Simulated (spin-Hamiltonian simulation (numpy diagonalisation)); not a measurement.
# O₂⁻: spin levels against field

Levels of a spin Hamiltonian for the superoxide ion O₂⁻ with the field along y. Spin S = 1/2; g = 1.9875, 2.0085 and 2.1232 along x, y and z; A(¹⁷O) = −210, 30.0 and 30.0 MHz along x, y and z.

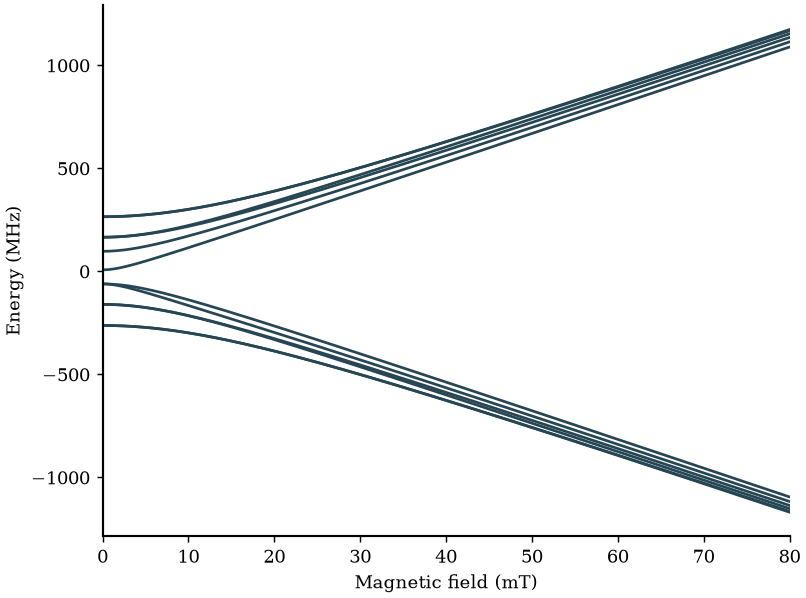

The diagram has 12 levels: 2S + 1 = 2 for the electron spin times 2I + 1 = 6 for the ¹⁷O nucleus. At zero field they fall into seven groups between 0 and 528 MHz above the lowest. The splitting comes from the hyperfine coupling alone. Towards strong fields the slopes approach ±g μ_B/2h = ±14.1 GHz/T.

Unless a measurement is named, the values are calculated.
